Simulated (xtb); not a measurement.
**C₂H₆ClNSi: property calculation**

The run: property calculation of C₂H₆ClNSi. Method and program: GFN2-xTB, ALPB solvent thf (xtb 6.7.1).

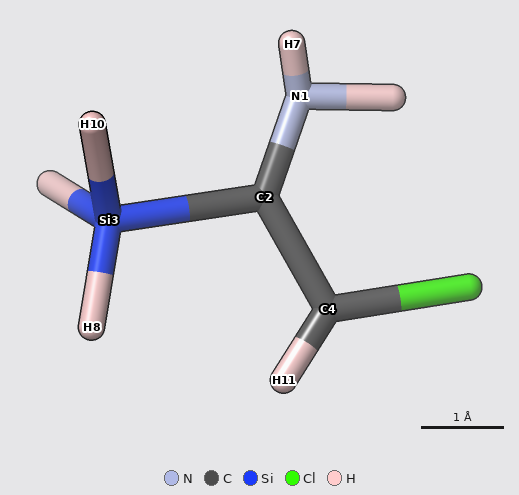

**Figure 1.** The input geometry (stick view, seen on its broad side; atoms are numbered from 1 in the order of the input). Bond lengths as drawn: C–C 1.58 Å, C–Cl 1.76 Å, C–H 1.04 Å, C–N 1.31 Å, C–Si 1.95 Å, H–N 0.71 to 1.14 Å and H–Si 1.33 to 1.61 Å.

## The input (coord)
```
$coord
     -0.564799454402      2.704118715842      0.661181155936  n
     -0.509175365924      0.311058368744      0.043898337875  c
      2.490715724041     -1.632296293573      0.911450814703  si
     -2.400770429687     -1.361921838566     -1.544745282219  c
     -5.055729810123      0.436796965624     -2.402420160593  cl
     -2.315048673221      3.588302672293     -0.213455904133  h
      0.237296688922      3.779372880754      0.680977926818  h
      2.191194133287     -3.977678850546      0.070513240614  h
      2.684724456625     -1.743975328086      3.550332405271  h
      4.566948368536      0.438709368462      0.096606578943  h
     -1.889225347203     -3.211171919328     -1.941226830700  h
$end
```

## File input.inp
```
$chrg 0
$spin 0
$end
```

Hardware: 1 thread of Intel Xeon (Granite Rapids), 64 GiB of memory available, shared host.

Run as:
```bash
xtb coord --input input.inp --cma --alpb thf --ceh > run.log 2> xtb.err
```

## Log
```
* xtb version 6.7.1
   ID    Z sym.   atoms
    1    7 n      1
    2    6 c      2, 4
    3   14 si     3
    4   17 cl     5
    5    1 h      6-11

           -------------------------------------------------
          |                Calculation Setup                |
           -------------------------------------------------

          program call               : xtb coord --input input.inp --cma --alpb thf --ceh
          coordinate file            : coord
          omp threads                :                     1

------------------------------------
 Calculation of CEH charges
 CEH charges written to ceh.charges
------------------------------------

           -------------------------------------------------
          |                 G F N 2 - x T B                 |
           -------------------------------------------------

      * Hamiltonian:
        H0-scaling (s, p, d)           1.850000    2.230000    2.230000
        zeta-weighting                 0.500000
      * Dispersion:
        s8                             2.700000
        a1                             0.520000
        a2                             5.000000
        s9                             5.000000
      * Repulsion:
        kExp                           1.500000    1.000000
        rExp                           1.000000
      * Coulomb:
        alpha                          2.000000
        third order                    shell-resolved
        anisotropic                    true
        a3                             3.000000
        a5                             4.000000
        cn-shift                       1.200000
        cn-exp                         4.000000
        max-rad                        5.000000

      * Solvation model:               ALPB
        Solvent                        thf
        Parameter file                 internal GFN2-xTB/ALPB
        Dielectric constant                7.6000E+00
        Reference state                gsolv [1 M gas/solution]
        Free energy shift                  5.3248E-03 Eh       3.3414E+00 kcal/mol
        Temperature                        2.9815E+02 K
        Density                            8.8300E-01 kg/L
        Solvent mass                       7.2106E+01 g/mol
        Interaction kernel             P16
        Born radius scaling (c1)           1.7311E+00
        Born radii integrator          GBOBC
        Born offset                        0.0000E+00 a0       0.0000E+00 AA
        H-bond correction              true
        Ion screening                  false
        Surface tension                    1.0000E-05 Eh       1.5569E+01 dyn/cm
        Grid points                               230 per atom

          ...................................................
          :                      SETUP                      :
          :.................................................:
          :  # basis functions                  38          :
          :  # atomic orbitals                  36          :
          :  # shells                           18          :
          :  # electrons                        30          :
          :  max. iterations                   250          :
          :  Hamiltonian                  GFN2-xTB          :
          :  restarted?                      false          :
          :  GBSA solvation                   true          :
          :  PC potential                    false          :
          :  electronic temp.          300.0000000     K    :
          :  accuracy                    1.0000000          :
          :  -> integral cutoff          0.2500000E+02      :
          :  -> integral neglect         0.1000000E-07      :
          :  -> SCF convergence          0.1000000E-05 Eh   :
          :  -> wf. convergence          0.1000000E-03 e    :
          :  Broyden damping             0.4000000          :
          :  net charge                          0          :
          :  unpaired electrons                  0          :
          ...................................................

 iter      E             dE          RMSdq      gap      omega  full diag
   1    -16.4448223 -0.164448E+02  0.664E+00    2.86       0.0  T
   2    -16.4852862 -0.404639E-01  0.501E+00    2.31       1.0  T
   3    -16.5763152 -0.910290E-01  0.326E+00    2.87       1.0  T
   4    -16.6113708 -0.350556E-01  0.194E+00    2.49       1.0  T
   5    -16.6197693 -0.839843E-02  0.895E-01    2.57       1.0  T
   6    -16.6226146 -0.284538E-02  0.522E-01    2.58       1.0  T
   7    -16.6227976 -0.182954E-03  0.270E-01    2.56       1.0  T
   8    -16.6228456 -0.479864E-04  0.685E-02    2.55       1.0  T
   9    -16.6228489 -0.329704E-05  0.241E-02    2.55       1.3  T
  10    -16.6228512 -0.229728E-05  0.108E-02    2.55       2.8  T
  11    -16.6228515 -0.277412E-06  0.770E-03    2.55       3.9  T
  12    -16.6228517 -0.194896E-06  0.297E-03    2.55      10.1  T
  13    -16.6228517 -0.229645E-07  0.102E-03    2.55      29.5  T
  14    -16.6228517 -0.180071E-08  0.623E-04    2.55      48.4  T
  15    -16.6228517 -0.166247E-08  0.299E-04    2.55     100.9  T

   *** convergence criteria satisfied after 15 iterations ***

         #    Occupation            Energy/Eh            Energy/eV
      -------------------------------------------------------------
         1        2.0000           -1.0444330             -28.4205
       ...           ...                  ...                  ...
         9        2.0000           -0.4671827             -12.7127
        10        2.0000           -0.4407059             -11.9922
        11        2.0000           -0.4319524             -11.7540
        12        2.0000           -0.4251742             -11.5696
        13        2.0000           -0.4136949             -11.2572
        14        2.0000           -0.3862088             -10.5093
        15        2.0000           -0.3298370              -8.9753 (HOMO)
        16                         -0.2361432              -6.4258 (LUMO)
        17                         -0.2029625              -5.5229
        18                         -0.1717357              -4.6732
        19                         -0.1573617              -4.2820
        20                         -0.1348931              -3.6706
       ...                                ...                  ...
        36                          1.3156489              35.8006
      -------------------------------------------------------------
                  HL-Gap            0.0936938 Eh            2.5495 eV
             Fermi-level           -0.2829901 Eh           -7.7006 eV

 SCC (total)                   0 d,  0 h,  0 min,  0.005 sec
 SCC setup                      ...        0 min,  0.000 sec (  2.756%)
 Dispersion                     ...        0 min,  0.000 sec (  0.499%)
 classical contributions        ...        0 min,  0.000 sec (  0.137%)
 integral evaluation            ...        0 min,  0.001 sec ( 13.583%)
 iterations                     ...        0 min,  0.003 sec ( 53.708%)
 molecular gradient             ...        0 min,  0.002 sec ( 28.217%)
 printout                       ...        0 min,  0.000 sec (  0.977%)

         :::::::::::::::::::::::::::::::::::::::::::::::::::::
         ::                     SUMMARY                     ::
         :::::::::::::::::::::::::::::::::::::::::::::::::::::
         :: total energy             -16.274096908054 Eh    ::
         :: total w/o Gsasa/hb       -16.265114698799 Eh    ::
         :: gradient norm              1.212487867624 Eh/a0 ::
         :: HOMO-LUMO gap              2.549537336973 eV    ::
         ::.................................................::
         :: SCC energy               -16.622841425542 Eh    ::
         :: -> isotropic ES            0.026336326171 Eh    ::
         :: -> anisotropic ES          0.003514648782 Eh    ::
         :: -> anisotropic XC          0.006412471427 Eh    ::
         :: -> dispersion             -0.007637804477 Eh    ::
         :: -> Gsolv                  -0.012118056589 Eh    ::
         ::    -> Gelec               -0.003135847334 Eh    ::
         ::    -> Gsasa               -0.010680808521 Eh    ::
         ::    -> Ghb                 -0.003626216179 Eh    ::
         ::    -> Gshift               0.005324815444 Eh    ::
         :: repulsion energy           0.348744517488 Eh    ::
         :: add. restraining           0.000000000000 Eh    ::
         :: total charge               0.000000000000 e     ::
         :::::::::::::::::::::::::::::::::::::::::::::::::::::

           -------------------------------------------------
          |                Property Printout                |
           -------------------------------------------------

    * Orbital Energies and Occupations

         #    Occupation            Energy/Eh            Energy/eV
      -------------------------------------------------------------
         1        2.0000           -1.0444330             -28.4205
       ...           ...                  ...                  ...
         3        2.0000           -0.6432274             -17.5031
         4        2.0000           -0.5937928             -16.1579
         5        2.0000           -0.5641912             -15.3524
         6        2.0000           -0.5253636             -14.2959
         7        2.0000           -0.4893005             -13.3145
         8        2.0000           -0.4848889             -13.1945
         9        2.0000           -0.4671827             -12.7127
        10        2.0000           -0.4407059             -11.9922
        11        2.0000           -0.4319524             -11.7540
        12        2.0000           -0.4251742             -11.5696
        13        2.0000           -0.4136949             -11.2572
        14        2.0000           -0.3862088             -10.5093
        15        2.0000           -0.3298370              -8.9753 (HOMO)
        16                         -0.2361432              -6.4258 (LUMO)
        17                         -0.2029625              -5.5229
        18                         -0.1717357              -4.6732
        19                         -0.1573617              -4.2820
        20                         -0.1348931              -3.6706
        21                         -0.0723147              -1.9678
        22                         -0.0540884              -1.4718
        23                         -0.0185296              -0.5042
        24                          0.0216564               0.5893
        25                          0.0339828               0.9247
        26                          0.0402677               1.0957
       ...                                ...                  ...
        36                          1.3156489              35.8006
      -------------------------------------------------------------
                  HL-Gap            0.0936938 Eh            2.5495 eV
             Fermi-level           -0.2829901 Eh           -7.7006 eV

     #   Z          covCN         q      C6AA      α(0)
     1   7 n        2.619    -0.261    26.780     7.686
     2   6 c        2.771    -0.053    29.290     8.864
     3  14 si       3.580     0.430   100.173    19.242
     4   6 c        2.796    -0.065    29.605     8.913
     5  17 cl       0.916    -0.244   106.861    15.815
     6   1 h        0.833     0.182     1.206     1.722
     7   1 h        0.863     0.239     0.927     1.508
     8   1 h        0.935    -0.054     4.179     3.196
     9   1 h        0.930    -0.087     5.131     3.542
    10   1 h        0.827    -0.138     7.206     4.211
    11   1 h        0.929     0.051     2.309     2.376

 Mol. C6AA /au·bohr⁶  :       2182.641488
 Mol. C8AA /au·bohr⁸  :      72482.047342
 Mol. α(0) /au        :         77.075412

Wiberg/Mayer (AO) data.
largest (>0.10) Wiberg bond orders for each atom

 ---------------------------------------------------------------------------
     #   Z sym  total        # sym  WBO       # sym  WBO       # sym  WBO
 ---------------------------------------------------------------------------
     1   7 n    3.369 --     2 c    1.342     7 h    0.923     6 h    0.896
                             4 c    0.185
     2   6 c    3.928 --     4 c    1.568     1 n    1.342     3 si   0.884
     3  14 si   3.691 --     9 h    0.905     8 h    0.904     2 c    0.884
                            10 h    0.882
     4   6 c    3.773 --     2 c    1.568    11 h    0.976     5 cl   0.942
                             1 n    0.185
     5  17 cl   1.084 --     4 c    0.942
     6   1 h    0.967 --     1 n    0.896
     7   1 h    0.943 --     1 n    0.923
     8   1 h    0.997 --     3 si   0.904
     9   1 h    0.991 --     3 si   0.905
    10   1 h    0.981 --     3 si   0.882
    11   1 h    0.997 --     4 c    0.976
 ---------------------------------------------------------------------------

Topologies differ in total number of bonds
Writing topology from bond orders to xtbtopo.mol

molecular dipole:
                 x           y           z       tot (Debye)
 q only:        1.282      -0.439       0.049
   full:        0.838      -0.340       0.208       2.360
molecular quadrupole (traceless):
                xx          xy          yy          xz          yz          zz
 q only:      -11.091       4.572       9.190      -0.774      -0.378       1.901
  q+dip:      -10.227       3.568      10.840      -0.741      -1.549      -0.613
   full:       -9.414       4.747       9.887      -0.540      -0.996      -0.473

           -------------------------------------------------
          | TOTAL ENERGY              -16.274096908054 Eh   |
          | GRADIENT NORM               1.212487867624 Eh/α |
          | HOMO-LUMO GAP               2.549537336973 eV   |
           -------------------------------------------------

------------------------------------------------------------------------
------------------------------------------------------------------------
 total:
 *  cpu-time:     0 d,  0 h,  0 min,  0.014 sec
 * ratio c/w:     1.000 speedup
 SCF:
 *  cpu-time:     0 d,  0 h,  0 min,  0.005 sec
 * ratio c/w:     1.000 speedup
```

## Standard error
```
normal termination of xtb
```

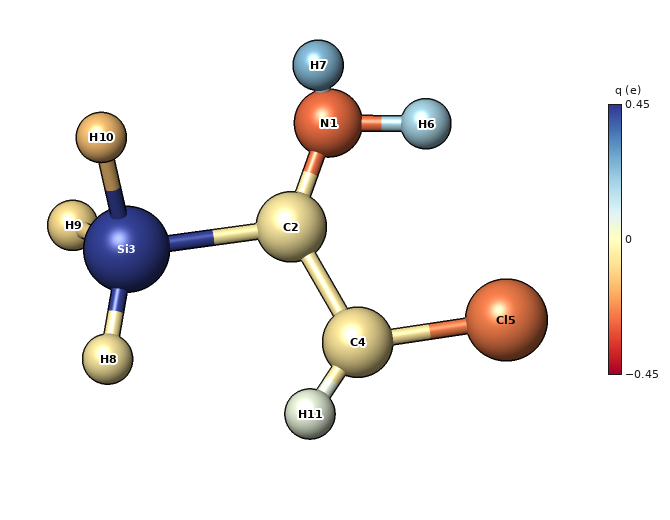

**Figure 2.** Mulliken charges, as the colour of each atom (ball-and-stick view, seen at a tilt; atoms are numbered from 1 in the order of the input). By element: N −0.26, C −0.07 to −0.05, Si +0.43, Cl −0.24 and H −0.14 to +0.24 e.

## Key numbers

```csv
quantity,value
outcome,converged
electrons treated,30
total energy,−16.274097 hartree
dispersion energy,−0.007638 hartree
solvation energy,−0.012118 hartree
basis functions,38
HOMO,−8.98 eV
LUMO,−6.43 eV
dipole moment,2.36 D
peak memory,0.068 GiB
```
